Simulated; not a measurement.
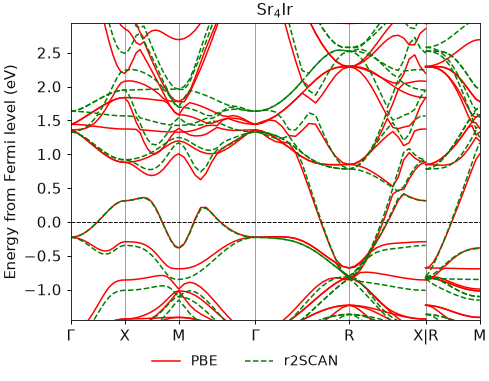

Band structures of Sr$_{4}$Ir, space group Pm-3m, 5 atoms in the cell, by two methods on the same cell. Each is counted from its own Fermi level.

Q: How do the methods compare?

A: Both give a metal. The 9 bands that come within 1 eV of the Fermi level differ by 0.08 eV on average and by 0.20 eV at most (between Γ and X).

Settings. PBE: DFT PBE, scalar-relativistic, plane waves, PAW, no spin polarisation, 6×6×6 k mesh, 420 eV cutoff, Gaussian smearing of 0.1 eV. r2SCAN: DFT r2SCAN, scalar-relativistic, plane waves, PAW, no spin polarisation, 6×6×6 k mesh, 500 eV cutoff.

The structure is an invented one, so it need not be a known or stable phase. Spin-orbit coupling is left out, which matters for Ir.

Wall times with 5 atoms in the input: PBE single point, 68 s; r2SCAN single point, 1.8 min. They ran on one thread of Arm Neoverse V2. Each time covers all that its run computed. The hosts were shared, and the program was a development build.
